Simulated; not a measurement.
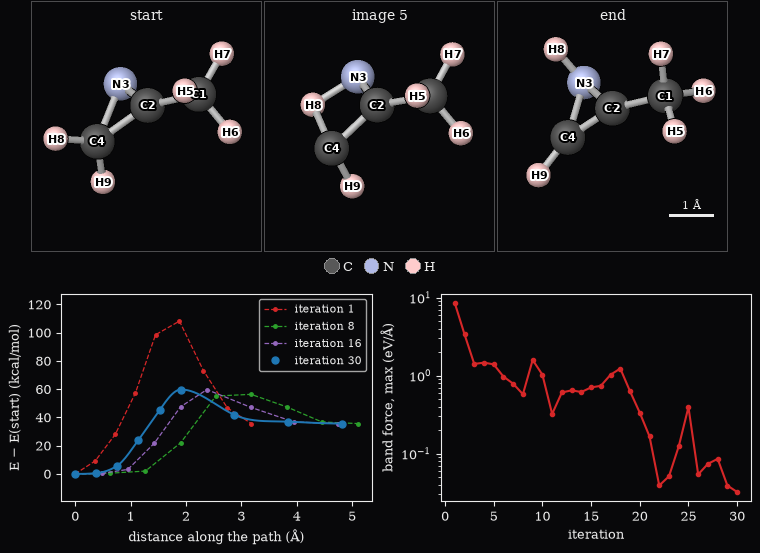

A search for the minimum-energy path of C3H5N by the nudged elastic band. Images are numbered from 0 (start) to 8 (end). The plot follows the band through its iterations. The picture is a ball-and-stick view, seen from a free direction.

Computed with an electronic-structure code, RKS PBE-D4/def2-SVP. Run with 7 movable images; climbing image; force threshold 0.05 eV/Å; iteration limit 60; starting path through a guess of the saddle point.

### How did the profile develop, and is the result final?

The result is final at these settings. The band converged in 30 iterations. The largest component of the band force went from 8.5 to 0.032 eV/Å. The climbing image converged on the top of the path. Its vibrational analysis gives one imaginary mode (1102i cm⁻¹), as a transition state must have. The first iteration put the highest image at 108.2 kcal/mol. The energy climbs by 59.8 kcal/mol to image 5 and then falls by 24.1 kcal/mol, so the end point sits at +35.7 kcal/mol.

Cost: 6.8 min on 1 thread of Intel(R) Xeon(R) Processor @ 2.70GHz (shared host), peak memory 0.15 GiB.
